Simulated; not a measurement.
# Ba on Cu(110): change of the work function

How does Ba on the hollow site change the work function of Cu(110) as the layer fills?

Calculated with an electronic-structure code; plane-wave DFT, PBE, built-in PAW.

### Step 1. Set-up

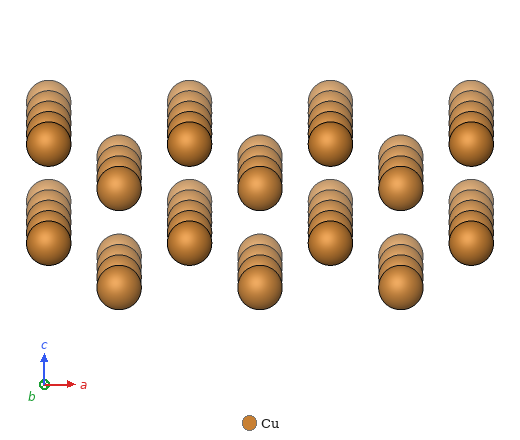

Start, viewed nearly edge on; copper orange. 3×4×1 cells are drawn. Some periodic images of atoms are drawn too.

The cell holds 4 atoms: 4 Cu. Cell: a = 3.610 Å, b = 2.553 Å, c = 21.829 Å, α = 90.0°, β = 90.0°, γ = 90.0°. Vacuum lies along c.

### Step 2. The clean slab

The bare slab comes first, as the zero from which every change is counted. The two lowest layers are held at bulk places and the upper ones relax. The dipole correction removes the false field that a one-sided slab makes across the periodic vacuum, so each face gets a flat vacuum level of its own.

input.yaml reads:

```yaml
crystal:
  lattice:
    - [3.61, 0.0, 0.0]
    - [0.0, 2.5526554801, 0.0]
    - [0.0, 0.0, 21.8289832201]
  atoms:
    - { symbol: Cu, position: [0.5, 0.5, 0.412295887] }
    - { symbol: Cu, position: [0.0, 0.0, 0.4707652957] }
    - { symbol: Cu, position: [0.5, 0.5, 0.5292347043] }
    - { symbol: Cu, position: [0.0, 0.0, 0.587704113] }
kpoints:
  mp_grid: { grid: [12, 12, 1] }
hamiltonian:
  xc: pbe
scf:
  occupations: { method: fermi_dirac, width: 0.1 }
  convergence: { dr2_threshold: 1.0e-08 }
efield:
  axis: 3
  dipole_correction: true
  ramp_position: 0.97
  ramp_width: 0.06
relax:
  f_tol: 0.02
  max_steps: 60
  constraints: [{ sites: [0, 1] }]
output:
  write_potential: true
  write_density: true
  volumetric_format: npy
```

Started as:

```sh
> dft run input.yaml --threads 4 --pin off --max-ram 16384MiB --backend cpu --events-out ev --progress --plain --runs-dir out
```

Numbers of over 12 decimals in the logs are rounded to 6 here.

The program printed:

```text
Engine: dft, x86_64-unknown-linux-gnu
Pseudopotentials: kind: paw
Pseudopotential: Cu, paw, valence charge 19, recommended cutoff 420 eV (normal), Cu.paw
Functional definition: PBE
  parameter kappa = 0.804
  parameter beta = 0.066725
  exchange = pbe_x(kappa = kappa, mu = beta*pi^2/3)
  correlation = pbe_c(beta = beta)
Crystal: 4 atoms, lattice volume = 201.156 Å³
Basis set: ecut = 420 eV, 3941 PW (Γ), exchange–correlation on 50×36×300 points (8 copies of the dense FFT grid, shifted against one another)
Bands: 46, of which v1, the nominal top of the filled ones, is band 38 counted from 1 (37 counted from 0)
Symmetry: 4 space group operations
k-points: 49 of 144
Non-local potential: Cu, projectors of the file, l = 0: 3, l = 1: 2, l = 2: 3, l = 3: 1
PAW form: soft (Blöchl's): semilocal exchange-correlation on the pseudo side does not see the compensation charge
PAW one-centre angular grid: Cu, 590 points (default); XC on 64 Gauss nodes
Initial density: superposition of atomic densities (neutral atoms: chi_scale 0, normalization atom), corrected by the library's trained network
Initial wavefunctions: pseudopotential atomic-orbital guess
Functional: x = pbe(κ = 0.804, μ = 0.219515), c = pbe(β = 0.066725)
SCF iter   1: F=—  HF=-26498.839620 eV  |F-HF|=—  |Δ(HF+E_count)|=         —  Δρ=1.83e-3  dr2=3.89e-2  ethr=1.77e-3  p=0.000 e·Å  D=1.65e-13 V/Å  ΔV_dip=-0.00 eV  dr2_dipole=1.81e-9  V_vac-E_F(+/−)=4.30/4.30 eV  ⟨swp⟩=8.6  Hψ=10023  notcnv=0  defer=21
efield: sawtooth ramp at fractional position 0.9700 (set: `efield.ramp_position`, or a place that a band, a saddle search or an elastic batch's reference lends), width 0.0600; the density the first Hamiltonian is built on has a dipole p = 0.000 e·Å; the dipole correction subtracts the counter field D = 1.65e-13 V/Å, which shifts the + side's vacuum level by -0.00 eV against the − side's; the planar-averaged density in the ramp window peaks in size at 2.8e-6 e/Å³
preconditioner: auto → LDOS  [metal: Δε(μ)=0.026 eV  Ē_g=7.341 eV  σ=0.100 eV  W_gap=0.07  n_scr=38 (ndim 8)  ℏωp=17.4 eV  f_vac=0.693  D(μ)=1.55/eV (n_scr^D=8)  β→1.0]
SCF iter   2: F=—  HF=-26498.849871 eV  |F-HF|=—  |Δ(HF+E_count)|=   1.03e-2  Δρ=4.30e-3  dr2=2.76e-2  ethr=5.11e-5  p=0.000 e·Å  D=3.39e-5 V/Å  ΔV_dip=-0.00 eV  dr2_dipole=5.63e-8  V_vac-E_F(+/−)=4.39/4.39 eV  ⟨swp⟩=2.1  Hψ=4075  notcnv=0  defer=70
SCF iter   3: F=—  HF=-26498.844257 eV  |F-HF|=—  |Δ(HF+E_count)|=   5.61e-3  Δρ=8.28e-4  dr2=2.23e-3  ethr=3.63e-5  p=0.000 e·Å  D=1.32e-5 V/Å  ΔV_dip=-0.00 eV  dr2_dipole=4.17e-9  V_vac-E_F(+/−)=4.39/4.39 eV  ⟨swp⟩=2.1  Hψ=2910  notcnv=0  defer=70
SCF iter   4: F=—  HF=-26498.844465 eV  |F-HF|=—  |Δ(HF+E_count)|=   2.08e-4  Δρ=7.03e-4  dr2=8.80e-4  ethr=2.94e-6  p=0.000 e·Å  D=1.59e-5 V/Å  ΔV_dip=-0.00 eV  dr2_dipole=8.09e-10  V_vac-E_F(+/−)=4.38/4.38 eV  ⟨swp⟩=2.0  Hψ=3327  notcnv=0  defer=70
SCF iter   5: F=—  HF=-26498.844448 eV  |F-HF|=—  |Δ(HF+E_count)|=   1.73e-5  Δρ=3.29e-4  dr2=1.36e-4  ethr=1.16e-6  p=0.000 e·Å  D=8.77e-6 V/Å  ΔV_dip=-0.00 eV  dr2_dipole=4.04e-9  V_vac-E_F(+/−)=4.40/4.40 eV  ⟨swp⟩=2.0  Hψ=3374  notcnv=0  defer=70
SCF iter   6: F=—  HF=-26498.844440 eV  |F-HF|=—  |Δ(HF+E_count)|=   8.16e-6  Δρ=1.60e-4  dr2=3.83e-5  ethr=1.79e-7  p=0.000 e·Å  D=8.06e-6 V/Å  ΔV_dip=-0.00 eV  dr2_dipole=3.89e-10  V_vac-E_F(+/−)=4.40/4.40 eV  ⟨swp⟩=2.0  Hψ=3190  notcnv=0  defer=70
SCF iter   7: F=—  HF=-26498.844447 eV  |F-HF|=—  |Δ(HF+E_count)|=   6.90e-6  Δρ=3.90e-5  dr2=3.52e-6  ethr=5.04e-8  p=0.000 e·Å  D=5.04e-6 V/Å  ΔV_dip=-0.00 eV  dr2_dipole=8.00e-10  V_vac-E_F(+/−)=4.40/4.40 eV  ⟨swp⟩=2.0  Hψ=3148  notcnv=0  defer=70
SCF iter   8: F=—  HF=-26498.844410 eV  |F-HF|=—  |Δ(HF+E_count)|=   3.73e-5  Δρ=2.98e-5  dr2=1.11e-6  ethr=4.63e-9  p=0.000 e·Å  D=4.46e-6 V/Å  ΔV_dip=-0.00 eV  dr2_dipole=1.50e-9  V_vac-E_F(+/−)=4.41/4.41 eV  ⟨swp⟩=2.1  Hψ=3322  notcnv=0  defer=70
SCF iter   9: F=—  HF=-26498.844409 eV  |F-HF|=—  |Δ(HF+E_count)|=   5.06e-7  Δρ=6.35e-6  dr2=4.65e-8  ethr=1.46e-9  p=0.000 e·Å  D=3.80e-8 V/Å  ΔV_dip=-0.00 eV  dr2_dipole=3.89e-10  V_vac-E_F(+/−)=4.41/4.41 eV  ⟨swp⟩=2.0  Hψ=3183  notcnv=0  defer=70
SCF iter  10: F=—  HF=-26498.844410 eV  |F-HF|=—  |Δ(HF+E_count)|=   6.09e-7  Δρ=7.31e-6  dr2=7.27e-8  ethr=1.32e-11  p=0.000 e·Å  D=1.52e-6 V/Å  ΔV_dip=-0.00 eV  dr2_dipole=1.44e-10  V_vac-E_F(+/−)=4.41/4.41 eV  ⟨swp⟩=9.8  Hψ=15614  notcnv=0
SCF iter  11: F=—  HF=-26498.844410 eV  |F-HF|=—  |Δ(HF+E_count)|=   3.22e-8  Δρ=4.38e-6  dr2=2.57e-8  ethr=6.12e-11  p=-0.000 e·Å  D=-3.92e-7 V/Å  ΔV_dip=0.00 eV  dr2_dipole=9.46e-11  V_vac-E_F(+/−)=4.41/4.41 eV  ⟨swp⟩=2.0  Hψ=3419  notcnv=0  defer=61
SCF iter  12: F=-26498.844410 eV  HF=-26498.844410 eV  |F-HF|=4.67e-9  |Δ(HF+E_count)|=   3.59e-8  Δρ=7.69e-7  dr2=8.90e-10  ethr=1.32e-11  p=0.000 e·Å  D=9.56e-8 V/Å  ΔV_dip=-0.00 eV  dr2_dipole=1.49e-12  V_vac-E_F(+/−)=4.41/4.41 eV  ⟨swp⟩=8.8  Hψ=13795  notcnv=0
SCF 1 converged in 12 iterations: F = -26498.844410 eV  dr2 = 8.90e-10
  greatest PAW one-centre occupation: 1.000 electrons in one spin orbital (limit 2), on the Cu atom at site 0 (counted from 0), in its partial waves of l = 0
relax step   1: F+E_penalty+E_count = -26498.84440968 eV  Δ(F+E_penalty+E_count) = +0.000e0 eV  max|allowed force component| = 4.337e-1 eV/Å  Δτ_max = 0.0000 Å  (12 SCF iters, accepted)
Initial density: handed on by an earlier stage of this run
Initial wavefunctions: those handed on with the density
iter 1 solved again at ethr=2.74e-6 eV; its pass at ethr=3.10e-3 eV (dr2=2.08e-3 eV) is discarded
SCF iter   1: F=—  HF=-26498.856504 eV  |F-HF|=—  |Δ(HF+E_count)|=         —  Δρ=1.47e-3  dr2=2.03e-3  ethr=2.74e-6  p=0.000 e·Å  D=2.87e-7 V/Å  ΔV_dip=-0.00 eV  dr2_dipole=7.89e-6  V_vac-E_F(+/−)=4.41/4.41 eV  ⟨swp⟩=2.4  Hψ=7328  notcnv=0  defer=69
efield: sawtooth ramp at fractional position 0.9700 (set: `efield.ramp_position`, or a place that a band, a saddle search or an elastic batch's reference lends), width 0.0600; the density the first Hamiltonian is built on has a dipole p = 0.000 e·Å; the dipole correction subtracts the counter field D = 2.87e-7 V/Å, which shifts the + side's vacuum level by -0.00 eV against the − side's; the planar-averaged density in the ramp window peaks in size at 3.4e-6 e/Å³
preconditioner: auto → LDOS  [metal: Δε(μ)=0.060 eV  Ē_g=7.457 eV  σ=0.100 eV  W_gap=0.15  n_scr=38 (ndim 8)  ℏωp=17.4 eV  f_vac=0.692  D(μ)=1.63/eV (n_scr^D=8)  β→1.0]
[...]
SCF iter   6: F=—  HF=-26498.855709 eV  |F-HF|=—  |Δ(HF+E_count)|=   6.73e-7  Δρ=1.18e-5  dr2=4.45e-7  ethr=1.14e-8  p=-0.000 e·Å  D=-4.33e-5 V/Å  ΔV_dip=0.00 eV  dr2_dipole=9.53e-8  V_vac-E_F(+/−)=4.42/4.41 eV  ⟨swp⟩=2.0  Hψ=3175  notcnv=0  defer=69
SCF iter   7: F=—  HF=-26498.855710 eV  |F-HF|=—  |Δ(HF+E_count)|=   8.10e-7  Δρ=1.43e-5  dr2=2.37e-7  ethr=5.86e-10  p=-0.000 e·Å  D=-2.57e-5 V/Å  ΔV_dip=0.00 eV  dr2_dipole=4.48e-10  V_vac-E_F(+/−)=4.41/4.41 eV  ⟨swp⟩=3.6  Hψ=4529  notcnv=0  defer=69
SCF iter   8: F=—  HF=-26498.855710 eV  |F-HF|=—  |Δ(HF+E_count)|=   6.52e-8  Δρ=3.90e-6  dr2=2.56e-8  ethr=3.11e-10  p=-0.000 e·Å  D=-1.95e-5 V/Å  ΔV_dip=0.00 eV  dr2_dipole=2.46e-11  V_vac-E_F(+/−)=4.41/4.41 eV  ⟨swp⟩=2.0  Hψ=3159  notcnv=0  defer=69
SCF iter   9: F=-26498.855710 eV  HF=-26498.855710 eV  |F-HF|=6.94e-9  |Δ(HF+E_count)|=   5.24e-8  Δρ=1.91e-6  dr2=7.76e-9  ethr=1.32e-11  p=-0.000 e·Å  D=-1.52e-5 V/Å  ΔV_dip=0.00 eV  dr2_dipole=1.50e-10  V_vac-E_F(+/−)=4.41/4.41 eV  ⟨swp⟩=9.0  Hψ=14768  notcnv=0
SCF 2 converged in 9 iterations: F = -26498.855710 eV  dr2 = 7.76e-9
relax step   2: F+E_penalty+E_count = -26498.85571010 eV  Δ(F+E_penalty+E_count) = -1.130e-2 eV  max|allowed force component| = 3.031e-1 eV/Å  Δτ_max = 0.0205 Å  (9 SCF iters, accepted)
SCF iter   1: F=—  HF=-26498.870310 eV  |F-HF|=—  |Δ(HF+E_count)|=         —  Δρ=3.28e-3  dr2=1.04e-2  ethr=1.38e-4  p=-0.000 e·Å  D=-1.53e-5 V/Å  ΔV_dip=0.00 eV  dr2_dipole=6.45e-5  V_vac-E_F(+/−)=4.42/4.42 eV  ⟨swp⟩=4.6  Hψ=5913  notcnv=0  defer=69
efield: sawtooth ramp at fractional position 0.9700 (set: `efield.ramp_position`, or a place that a band, a saddle search or an elastic batch's reference lends), width 0.0600; the density the first Hamiltonian is built on has a dipole p = -0.000 e·Å; the dipole correction subtracts the counter field D = -1.53e-5 V/Å, which shifts the + side's vacuum level by +0.00 eV against the − side's; the planar-averaged density in the ramp window peaks in size at 5.0e-6 e/Å³
preconditioner: auto → LDOS  [metal: Δε(μ)=0.062 eV  Ē_g=7.466 eV  σ=0.100 eV  W_gap=0.15  n_scr=38 (ndim 8)  ℏωp=17.4 eV  f_vac=0.693  D(μ)=1.60/eV (n_scr^D=8)  β→1.0]
SCF iter   2: F=—  HF=-26498.867857 eV  |F-HF|=—  |Δ(HF+E_count)|=   2.45e-3  Δρ=2.53e-3  dr2=9.92e-3  ethr=1.36e-5  p=-0.001 e·Å  D=-6.25e-4 V/Å  ΔV_dip=0.01 eV  dr2_dipole=2.97e-4  V_vac-E_F(+/−)=4.46/4.44 eV  ⟨swp⟩=2.0  Hψ=4766  notcnv=0  defer=67
SCF iter   3: F=—  HF=-26498.868104 eV  |F-HF|=—  |Δ(HF+E_count)|=   2.46e-4  Δρ=2.95e-3  dr2=1.06e-2  ethr=1.31e-5  p=0.001 e·Å  D=4.83e-4 V/Å  ΔV_dip=-0.01 eV  dr2_dipole=3.94e-5  V_vac-E_F(+/−)=4.42/4.43 eV  ⟨swp⟩=2.0  Hψ=4201  notcnv=0  defer=67
SCF iter   4: F=—  HF=-26498.866894 eV  |F-HF|=—  |Δ(HF+E_count)|=   1.21e-3  Δρ=1.88e-3  dr2=4.37e-3  ethr=1.31e-5  p=0.000 e·Å  D=2.41e-4 V/Å  ΔV_dip=-0.01 eV  dr2_dipole=1.68e-5  V_vac-E_F(+/−)=4.42/4.43 eV  ⟨swp⟩=1.0  Hψ=2189  notcnv=0  defer=67
SCF iter   5: F=—  HF=-26498.866141 eV  |F-HF|=—  |Δ(HF+E_count)|=   7.53e-4  Δρ=4.79e-4  dr2=2.67e-4  ethr=5.75e-6  p=-0.000 e·Å  D=-1.94e-4 V/Å  ΔV_dip=0.00 eV  dr2_dipole=4.24e-7  V_vac-E_F(+/−)=4.43/4.43 eV  ⟨swp⟩=2.0  Hψ=3232  notcnv=0  defer=67
SCF iter   6: F=—  HF=-26498.866074 eV  |F-HF|=—  |Δ(HF+E_count)|=   6.69e-5  Δρ=6.53e-5  dr2=7.23e-6  ethr=3.51e-7  p=-0.000 e·Å  D=-2.68e-4 V/Å  ΔV_dip=0.01 eV  dr2_dipole=2.92e-7  V_vac-E_F(+/−)=4.43/4.43 eV  ⟨swp⟩=2.0  Hψ=3246  notcnv=0  defer=67
SCF iter   7: F=—  HF=-26498.866019 eV  |F-HF|=—  |Δ(HF+E_count)|=   5.44e-5  Δρ=3.49e-5  dr2=2.80e-6  ethr=9.52e-9  p=-0.000 e·Å  D=-3.00e-4 V/Å  ΔV_dip=0.01 eV  dr2_dipole=3.05e-7  V_vac-E_F(+/−)=4.43/4.43 eV  ⟨swp⟩=2.0  Hψ=3994  notcnv=0  defer=67
SCF iter   8: F=—  HF=-26498.866020 eV  |F-HF|=—  |Δ(HF+E_count)|=   3.36e-7  Δρ=3.28e-5  dr2=1.56e-6  ethr=3.69e-9  p=-0.000 e·Å  D=-3.00e-4 V/Å  ΔV_dip=0.01 eV  dr2_dipole=7.27e-8  V_vac-E_F(+/−)=4.43/4.43 eV  ⟨swp⟩=2.0  Hψ=3106  notcnv=0  defer=67
SCF iter   9: F=—  HF=-26498.866020 eV  |F-HF|=—  |Δ(HF+E_count)|=   3.69e-8  Δρ=5.54e-6  dr2=1.37e-7  ethr=2.06e-9  p=-0.000 e·Å  D=-3.03e-4 V/Å  ΔV_dip=0.01 eV  dr2_dipole=2.28e-8  V_vac-E_F(+/−)=4.43/4.43 eV  ⟨swp⟩=2.0  Hψ=3039  notcnv=0  defer=67
SCF iter  10: F=-26498.866020 eV  HF=-26498.866020 eV  |F-HF|=6.28e-8  |Δ(HF+E_count)|=   1.36e-7  Δρ=1.68e-6  dr2=5.91e-9  ethr=1.32e-11  p=-0.000 e·Å  D=-3.04e-4 V/Å  ΔV_dip=0.01 eV  dr2_dipole=2.58e-10  V_vac-E_F(+/−)=4.43/4.43 eV  ⟨swp⟩=7.9  Hψ=15781  notcnv=0
SCF 3 converged in 10 iterations: F = -26498.866020 eV  dr2 = 5.91e-9
relax step   3: F+E_penalty+E_count = -26498.86601991 eV  Δ(F+E_penalty+E_count) = -1.031e-2 eV  max|allowed force component| = 6.179e-3 eV/Å  Δτ_max = 0.0556 Å  (10 SCF iters, accepted)
NSCF: frozen V_eff on 49 k-points
the search or the solves at the SCF's close seem to have found levels that the self-consistency loop had missed (the run counts 1). By its estimate they hold under 1e-12 electrons; where the run keeps them, the occupations were computed again with them
WARN: The input density's exchange-correlation potential varies sharply where the density is thin. Do not read a vacuum level from v_tot or v_xc, or from such a field of the output density. On a cell that repeats whose density bears no net charge and no dipole along the vacuum's axis use v_es (v_loc + v_h of the components); under efield.dipole_correction with no amplitude use v_es + v_field, which holds any external [...]
SCF converged after 10 iterations
Free energy (F): -26498.866020 eV
Harris-Foulkes:  -26498.866020 eV  (|F-HF|=6.28e-8)
Internal energy: -26498.813342 eV  (E = F + TS)
E sigma→0 (E₀):  -26498.839681 eV
Entropy (-TS):   -0.052678 eV (-13.170 meV/atom)
Fermi energy:    0.599702 eV
Dipole field:    D = -0.000325 V/Å  (p = -0.000362 e·Å, saw-weighted, corrected)
Work function:   Φ+ = 4.4340 eV   Φ− = 4.4269 eV
Levels:          The Fermi level and band energies are counted from a zero that moves with the ramp; work functions are not
--- Per-component energies (eV) ---
  E_band       = -2645.086870
  E_kinetic    = 1197.356169
  E_local      = -139158.539213  (includes V_loc(G=0)·N_el)
  E_nonlocal   = 1570.109888
  E_hartree    = 68014.073078
  E_xc         = -353.452587
  E_vxc        = -455.672866  (∫ρ·V_xc dr)
  E_paw        = -6661.783575  (= ΣΔE_a)
  E_vpaw       = -1826.478685  (= ΣTr[D̂ρ^β])
  E_aug_tail   = 0.001113  (compensation charges beyond the density's cutoff)
  E_efield     = 0.000000  (sawtooth field / dipole correction)
  E_vefield    = 0.000260  (∫n·V_field dr)
  E_ewald      = 48893.421785
  E_smearing   = -0.052678  (= −TS)
  E_closure    = 0.000000  (closes the sum)
  Σ components = -26498.866020   (vs F -26498.866020, Δ=0.00e0)
--- Forces (eV/Å), atoms counted from 1 ---
  atom   1  Cu     0.00000000     0.00000000     0.39489464
  atom   2  Cu     0.00000000     0.00000000    -0.39547080
  atom   3  Cu     0.00000000     0.00000000     0.00617852
  atom   4  Cu     0.00000000     0.00000000    -0.00556448
  max |Σ_I F_I| component: 3.79e-5 eV/Å
--- Band table (eV; the first three rows and the last of 49) ---
  k-point 0: bands = [... 34 lower, -1.1118, -0.9747, -0.9585, -0.7847, -0.0266, 2.7061, 3.7012, 4.5938, ... 4 higher]
  k-point 1: bands = [... 34 lower, -1.0342, -1.0075, -0.8924, -0.8681, 0.1231, 2.8767, 4.0118, 4.7516, ... 4 higher]
  k-point 2: bands = [... 34 lower, -1.0976, -1.0026, -0.9500, -0.8175, 0.5503, 3.3665, 4.8493, 5.2218, ... 4 higher]
  k-point 48: bands = [... 34 lower, -0.8274, -0.7855, 1.2466, 1.2826, 4.3491, 4.4451, 4.8089, 4.8495, ... 4 higher]
--- Relaxed structure (3 steps of the walk, 3 accepted, 0 SCFs on fresh bases) ---
  F+E_penalty+E_count = -26498.86601991 eV   max|allowed force component| = 6.179e-3 eV/Å
  atoms:
    - { symbol: Cu, position: [0.5, 0.5, 0.412296] }
    - { symbol: Cu, position: [0.0, 0.0, 0.4707652957] }
    - { symbol: Cu, position: [0.5, 0.5, 0.532718] }
    - { symbol: Cu, position: [0.0, 0.0, 0.586149] }
```

Run time: 23 s. Hardware: 4 threads of Intel Xeon Platinum 8488C (Sapphire Rapids), shared host; peak memory 0.73 GiB.

Relaxation path:

| step | energy less that of the first step (eV) | largest force component (eV/Å) |
| --- | --- | --- |
| 1 | 0.0000 | 0.4337 |
| 2 | -0.0113 | 0.3031 |
| 3 | -0.0216 | 0.0062 |

Forces are held to the 4 operations that the run works with; a distortion that breaks them can't arise in this run.

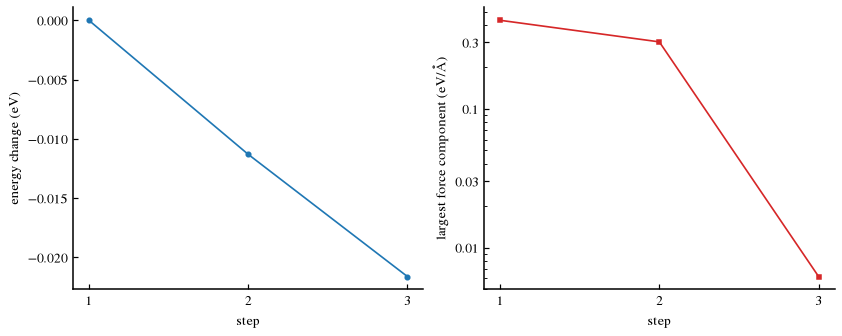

Energy and largest force along the relaxation.

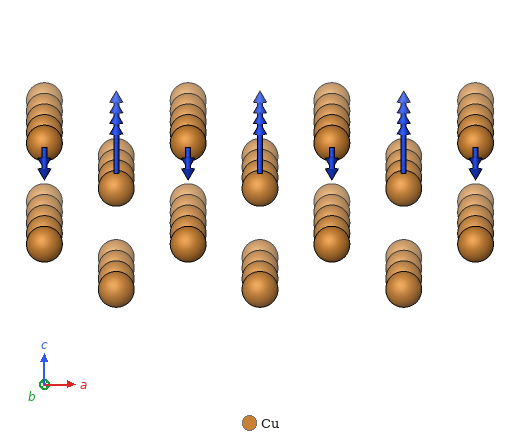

Displacements in the relaxation, exaggerated; the longest in the cell stands for 0.08 Å. 3×4×1 cells are drawn. Some periodic images of atoms are drawn too.

The atoms that moved most (Å):

| atom | dx | dy | dz | length |
| --- | --- | --- | --- | --- |
| Cu3 | 0.000 | 0.000 | 0.076 | 0.076 |
| Cu4 | 0.000 | 0.000 | -0.034 | 0.034 |

Final coordinates:

```xyz
4
Lattice="3.6100 0.0000 0.0000 0.0000 2.5527 0.0000 0.0000 0.0000 21.8290" Properties=species:S:1:pos:R:3
Cu    1.8050    1.2763    9.0000
Cu    0.0000    0.0000   10.2763
Cu    1.8050    1.2763   11.6287
Cu    0.0000    0.0000   12.7950
```

This step gave:

| Item | Value |
| --- | --- |
| energy at zero smearing | -26498.8397 eV |
| work function, upper face | 4.434 eV |
| dipole along the normal | -3.62e-4 e·Å |

Running mean over 1.276 Å of the planar mean; the ramp of the sawtooth is left out. Electron's electrostatic potential energy less the Fermi level against z:

| z (Å) | electron's electrostatic potential energy less the Fermi level (eV) |
| --- | --- |
| 4 | 4.43 |
| 6 | 4.40 |
| 8 | 0.975 |
| 10 | -8.65 |
| 12 | -9.65 |
| 14 | 2.39 |
| 16 | 4.42 |
| 18 | 4.43 |

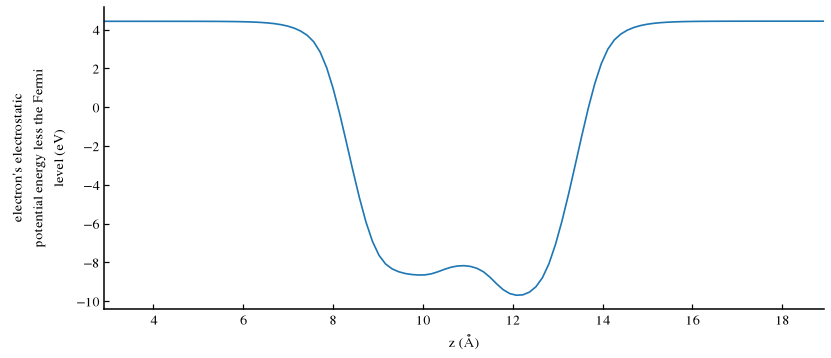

Electron's electrostatic potential energy less the Fermi level against z.

The relaxation took 3 steps and lowered the energy by 0.022 eV; the largest force on the free atoms ends at 0.0062 eV/Å.

The work function of the upper face is 4.43 eV.

[end of part 1 of 4]

[Logs are printed without paths, hosts, clocks, repeated set-up lines and the standing remarks that a program may print on its own settings, such as how far it seeks lower states.]

[Hosts, paths, dates, database ids (printed as entryN), source tags and the programs' standing remarks are cut or masked in the printed files.]

[Maps of the electrostatic potential energy from the program leave out the sawtooth potential of an applied field or a dipole correction, so their vacuum need not be flat; planar profiles and work functions include it.]
